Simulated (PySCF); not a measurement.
C$_{3}$H$_{10}$BOP (SMILES CC(C)OBP)

Input file:

```
{"job": {"kind": "uv", "xc": "PBE0", "basis": "def2-SVPD", "nstates": 8, "ntriplets": 3}, "charge": 0, "multiplicity": 1}
C     -1.724524     0.058286     1.192055
C     -0.554496    -0.141743     0.233834
C     -1.006917    -0.146066    -1.223278
O      0.371124     0.914787     0.447564
B      1.640458     0.934377     0.097925
P      2.572528    -0.461724    -0.848593
H     -2.237384     0.987941     0.959473
H     -2.424267    -0.767850     1.103705
H     -1.364803     0.110025     2.216551
H     -0.056356    -1.099366     0.455268
H     -0.144597    -0.272810    -1.877163
H     -1.493164     0.796748    -1.463430
H     -1.703877    -0.961578    -1.395283
H      2.211170     1.932428     0.338544
H      3.764457    -0.342555    -0.164155
H      2.143051    -1.531955    -0.084429
```

Launched as:

```sh
OMP_NUM_THREADS=1 python probes_run.py task.json out
```

Geometry: GFN2-xTB.

The calculation used PBE0/def2-SVPD, SCF density, gas phase in PySCF 2.14.0.

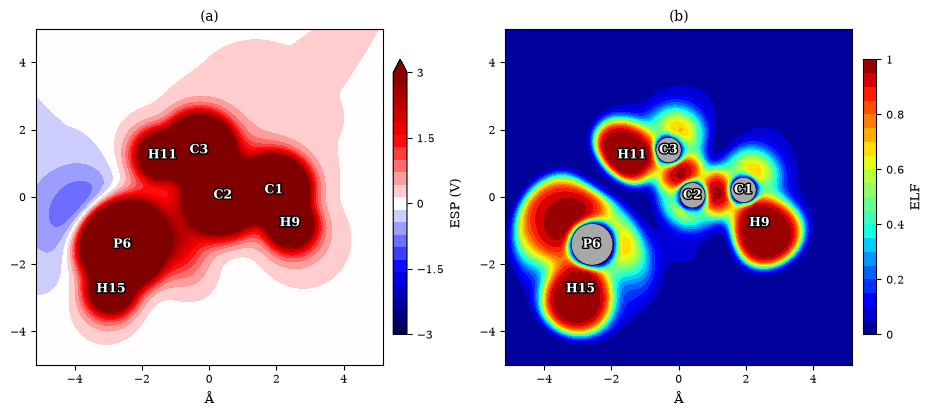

Figure 1. (a) molecular electrostatic potential; (b) electron localisation function on the plane of atoms C2, C1 and H9. Grey discs cover the atomic cores in the ELF map.

Interpret the plot.

Answer. The section cuts through C, P and H sites.
C–C (1.53 Å): the ELF peaks at about 0.95 between the atoms: a shared electron pair.
C–H (1.09 Å): the ELF climbs to about 1 towards the hydrogen, as it does in any bond to H: a covalent bond by its length.
P–H (1.38 Å): the ELF climbs to about 1 towards the hydrogen.
The ELF also peaks beside P6, away from the bonds: lone-pair regions.
In this plane, outside the dense part of the molecule, the potential is most negative (−0.9 V) near P6.

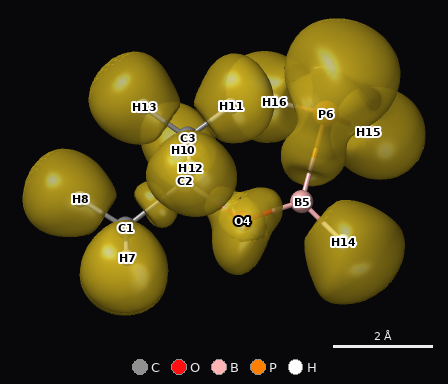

Figure 2. Isosurface of the electron localisation function at 0.75 (yellow), seen at a tilt. Only the valence region is drawn (cores and ρ < 0.01 e/Å³ removed).

What do the ELF domains correspond to?

Answer. The surface consists of two regions between bonded C–C atoms (shared pairs), eight regions around hydrogen nuclei, one region on O in which the atom's valence shell and bonds are merged and one joined region spread over several atoms (H, P), in which their bonds and any lone pairs are merged.


B–O (1.32 Å): the ELF peaks at about 0.90 between the atoms, as expected for a short, strongly polar bond. C–O (1.42 Å): the ELF peaks at about 0.90 between the atoms, as expected for a polar covalent bond.

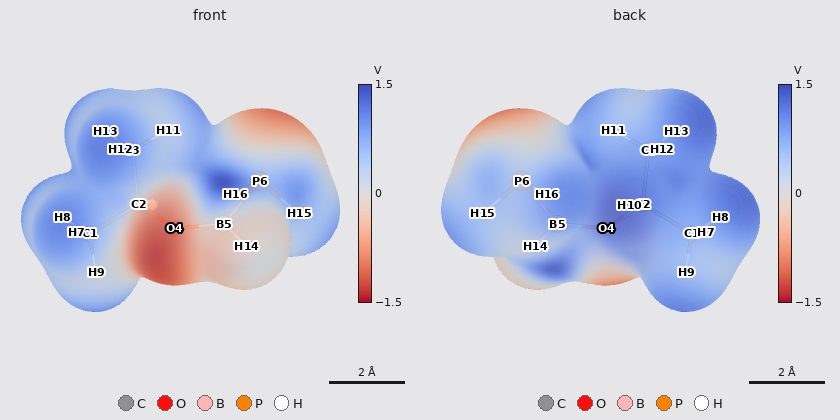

Figure 3. The molecular electrostatic potential painted on the density surface at 0.004 e/bohr³, seen from the front and from behind; red is negative and blue positive.

Describe the electrostatic potential map.

Answer. The most negative region (about −1.3 V, or −30 kcal/mol for a unit charge) lies over O4, the most positive (about +1.3 V, or +30 kcal/mol for a unit charge) over B5, H8, H10 and H13. O4 is a likely acceptor of a hydrogen bond.

Time and hardware: the TDDFT PBE0/def2-SVPD run behind this (16 atoms in its input) needed 62 s of wall time on one thread of Arm Neoverse N1, with a peak memory of 0.76 GiB. The host was shared with other jobs.
